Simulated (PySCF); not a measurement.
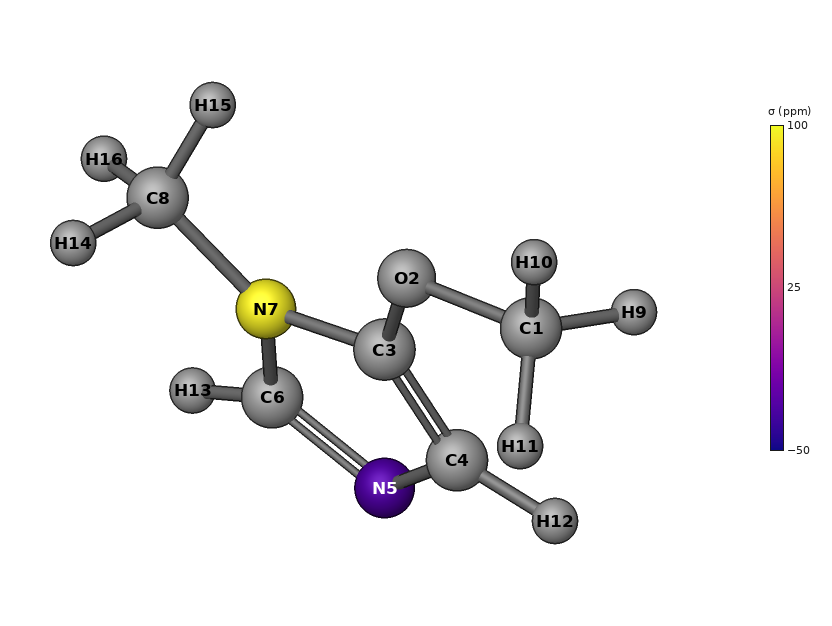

Atoms are coloured by their isotropic NMR shieldings (N only, the others grey). Computed geometry: GFN2-xTB optimisation. No frequency run is at hand to confirm it as a minimum. Method: GIAO PBE0/pcSseg-1 NMR shielding, non-relativistic, gas phase (PySCF 2.14.0).

Give the isotropic NMR shieldings of the N atoms atom by atom.

```json
{"atom": "N5", "σ (ppm)": "−29.7"}
{"atom": "N7", "σ (ppm)": "95.7"}
```

Timing: the PBE0/pcSseg-1 NMR shielding run behind this (16 atoms in its input) took 23 s (wall time) on one thread of Arm Neoverse V1, with a peak memory of 0.79 GiB. The host was shared with other jobs, which can slow a run.
